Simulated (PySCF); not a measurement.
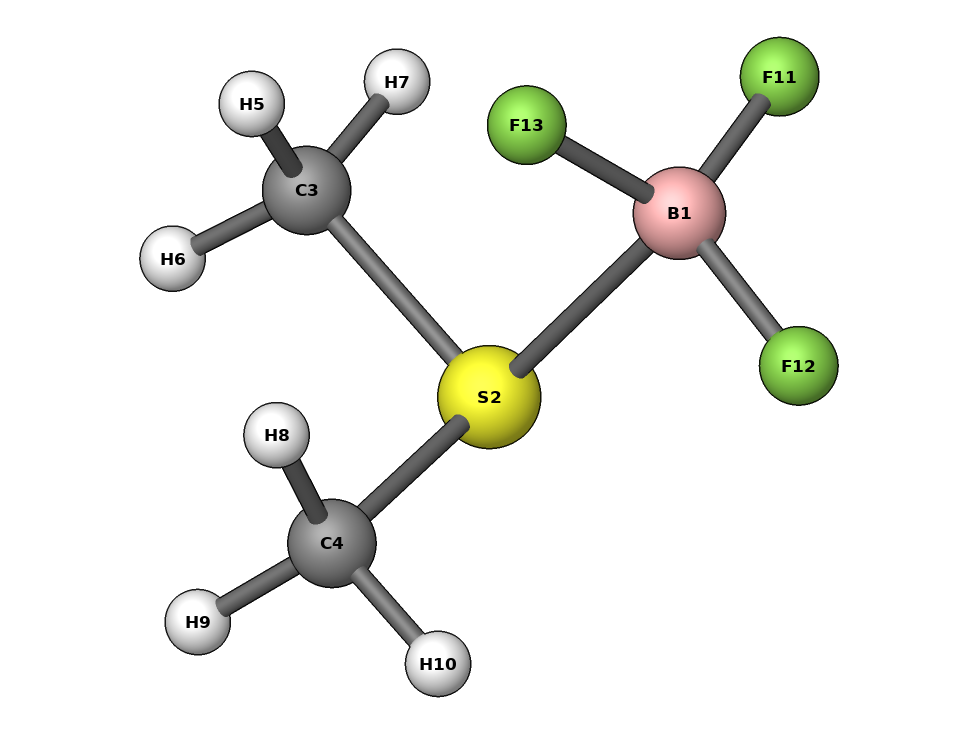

The questions are on Mulliken charges. Computed geometry: PBE0-D3(BJ)/def2-SVP optimisation. No frequency run is at hand to confirm it as a minimum. Level of theory: PBE0/pcSseg-1, gas phase (PySCF 2.14.0).

List the Mulliken charges.

```json
{"atom": "B1", "value (e)": "0.85"}
{"atom": "S2", "value (e)": "−0.06"}
{"atom": "C3", "value (e)": "−0.39"}
{"atom": "C4", "value (e)": "−0.39"}
{"atom": "H5", "value (e)": "0.17"}
{"atom": "H6", "value (e)": "0.16"}
{"atom": "H7", "value (e)": "0.18"}
{"atom": "H8", "value (e)": "0.17"}
{"atom": "H9", "value (e)": "0.16"}
{"atom": "H10", "value (e)": "0.18"}
{"atom": "F11", "value (e)": "−0.34"}
{"atom": "F12", "value (e)": "−0.34"}
{"atom": "F13", "value (e)": "−0.36"}
```

Mulliken values depend strongly on the basis set and can even reverse the polarity of a bond.

Timing: the PBE0/pcSseg-1 NMR shielding run behind this (13 atoms in its input) needed 23 s (wall time) on one thread of Arm Neoverse V1, with a peak memory of 0.89 GiB. The host was shared with other jobs, which can slow a run.
